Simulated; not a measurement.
CH$_{6}$BNO (SMILES NCBO)

```yaml
atoms:
  - { symbol: N, position_ang: [-1.4140, -0.2500, -0.6238] }
  - { symbol: C, position_ang: [-0.2697, -0.8401, 0.1082] }
  - { symbol: B, position_ang: [0.6930, 0.3376, 0.4843] }
  - { symbol: O, position_ang: [1.8354, 0.5176, -0.2261] }
  - { symbol: H, position_ang: [-1.0905, 0.2343, -1.4532] }
  - { symbol: H, position_ang: [-1.8886, 0.4370, -0.0489] }
  - { symbol: H, position_ang: [0.1991, -1.5872, -0.5381] }
  - { symbol: H, position_ang: [-0.6660, -1.3750, 0.9755] }
  - { symbol: H, position_ang: [0.3783, 1.1541, 1.3167] }
  - { symbol: H, position_ang: [2.3062, 1.3207, 0.0083] }
```

Geometry: PBE0-D4/def2-TZVP.

All numbers below come from RKS PBE0-D4/def2-TZVPP.

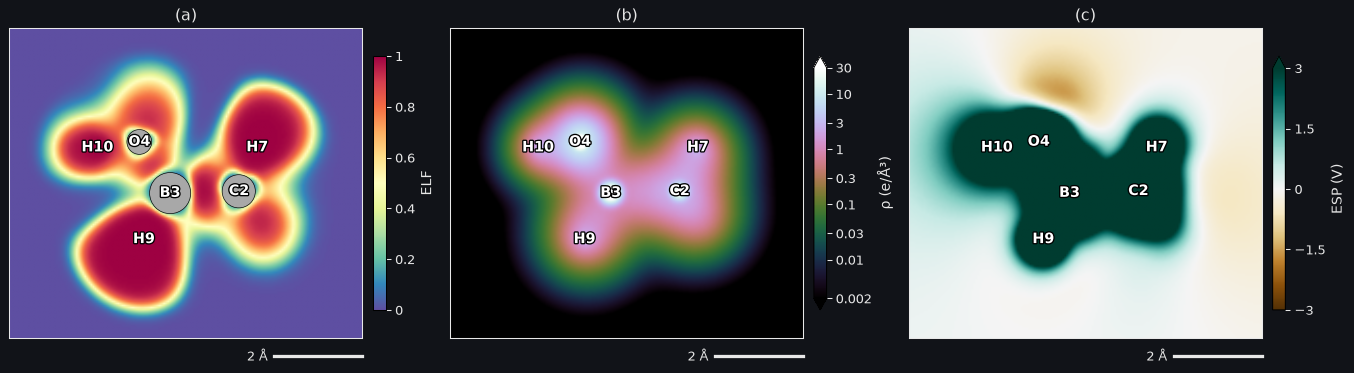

Figure 1. (a) ELF; (b) total electron density; (c) molecular electrostatic potential on the plane of atoms O4, B3 and H9. Grey discs cover the atomic cores in the ELF map.

### What does the map show?

The section cuts through C, B, O and H sites.
B–O (1.36 Å): ρ at the midpoint is about 2.1 e/Å³; the ELF peaks at about 0.90 between the atoms (a short, strongly polar bond).
C–B (1.57 Å): the density is about 1.5 e/Å³ at the midpoint; the ELF peaks at about 1 between the atoms (a shared electron pair).
O–H (0.96 Å): ρ at the midpoint is about 3.8 e/Å³; the ELF climbs to about 1 towards the hydrogen, as it does in any bond to H (a covalent bond by its length).
C–H (1.09 Å): ρ is about 2 e/Å³ halfway; the ELF climbs to about 1 towards the hydrogen (an ordinary covalent bond to hydrogen).
B–H (1.21 Å): ρ at the midpoint is about 1.2 e/Å³; the ELF climbs to about 1 towards the hydrogen (an ordinary covalent bond to hydrogen).
The ELF also peaks beside O4, away from the bonds: lone-pair regions.
In this plane, outside the dense part of the molecule, the potential is most negative (−1.6 V) near O4.

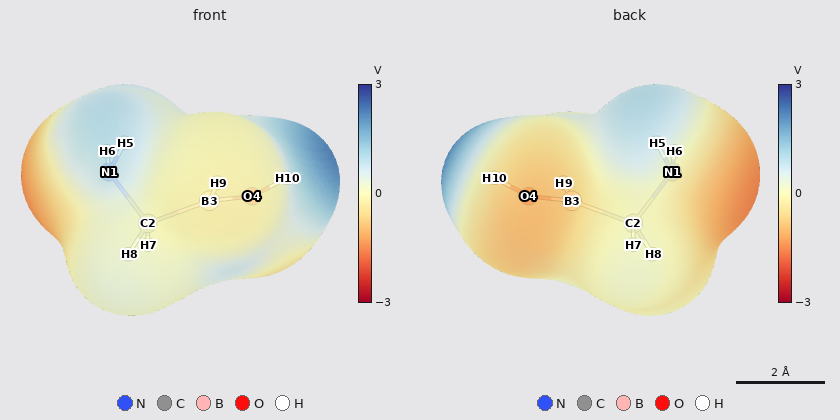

Figure 2. The electrostatic potential painted on the density surface at 0.001 e/bohr³, seen from the front and from behind; the colour scale runs from red (negative) to blue (positive).

### Describe the electrostatic potential map.

The most negative region (about −1.5 V) lies over N1, the most positive (about +2.1 V) over H10. N1 is a likely acceptor of a hydrogen bond.

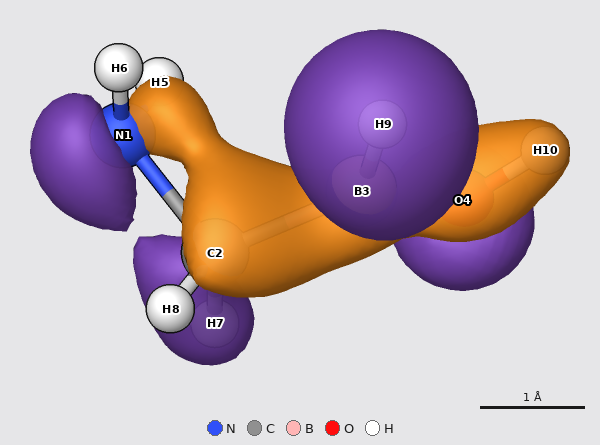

Figure 3. The HOMO−1 at ±0.15 Å⁻³ᐟ² (orange and purple are the two phases), seen across its widest extent.

### Where does this orbital lie, and at what energy?

Its weight (Hirshfeld) is mainly on H9 (about 25 %), O4 (about 25 %), B3 (about 20 %), C2 (about 10 %) and N1 (about 10 %). Its energy is −9.03 eV.

Run time: a run of the PBE0-D4/def2-TZVPP single point behind this (10 atoms in its input) took 2.8 s on 2 threads of Arm Neoverse V2. Command: `dft run in.yaml --threads 2 --pin off --events-out ev --progress --plain --max-ram 4352MiB`. The host was shared, and the program was a development build.
